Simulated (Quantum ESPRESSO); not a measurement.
# Band gap under strain: 2H-WS₂ monolayer

Runs of 2H-WS₂ monolayer, by vdW-DF-cx in Quantum ESPRESSO; each point is a run of its own. Spin–orbit coupling is left out.

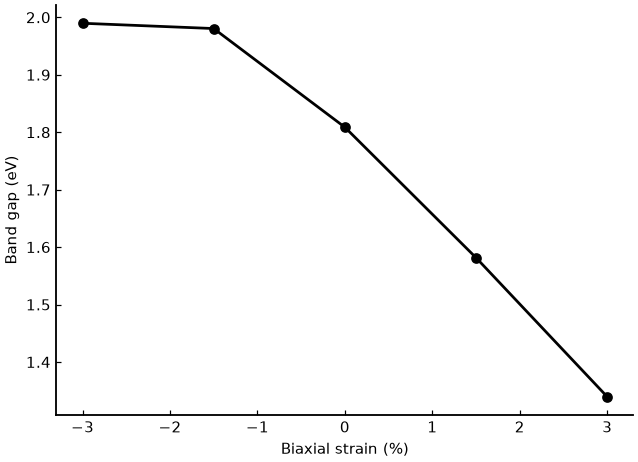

The gap is 1.81 eV in the starting cell, from which the strain counts, 1.99 eV at −3 % and 1.34 eV at +3 %. Among these cells the one at −1.5 % has the lowest energy, so the starting cell isn't quite the equilibrium of this functional. The gaps are taken between the mesh's k-points, so a finer mesh can make them a little smaller.

Values given without a source come from calculations.

Run time: 7.3 min on 2 MPI ranks of Arm Neoverse V2, shared host (Quantum ESPRESSO, whole script of 5 runs, vdW-DF-cx, WS2, k-mesh 12×12×1, cutoff 40 Ry).

[This study's Quantum ESPRESSO runs used version 7.5.]
